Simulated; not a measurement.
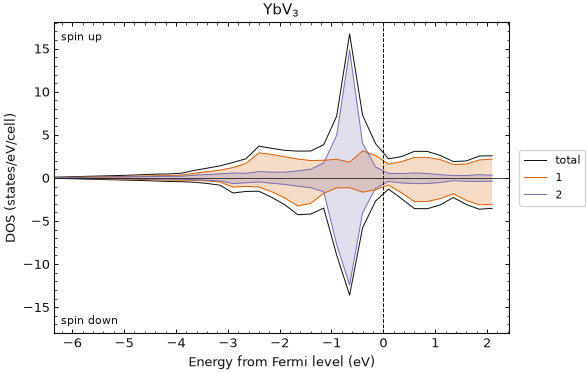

Density of states. Energies are counted from the Fermi level. The partial curves are projected on Löwdin-orthogonalised atomic shells. Spin-down states are drawn negative.

Calculation on YbV$_{3}$, space group Pm-3m, 4 atoms in the cell, a structure borrowed from another compound.

Computed with an electronic-structure code: DFT with r2SCAN, PAW plane waves, spin-polarised, 5×5×5 k mesh, 500 eV cutoff, Fermi-Dirac smearing of 0.061 eV.

Assign each number in the legend. The candidates: V, Yb.

Answer. 1 is V; 2 is Yb.

Metal or insulator, and how many states lie at the Fermi level?

Answer. It is a metal. The density of states at the Fermi level isn't well fixed here: it changes fast, and within 0.3 eV it runs from 3.5 to 11 per eV and cell.

The structure was built from a prototype or by substitution, so it need not be a known phase. The cell is at 9 GPa in this functional. Spin-orbit coupling is left out, which matters for Yb.

Run time: the run behind this (4 atoms in its input) took 4.2 min of wall time on one thread (processor not recorded). The program was a development build.
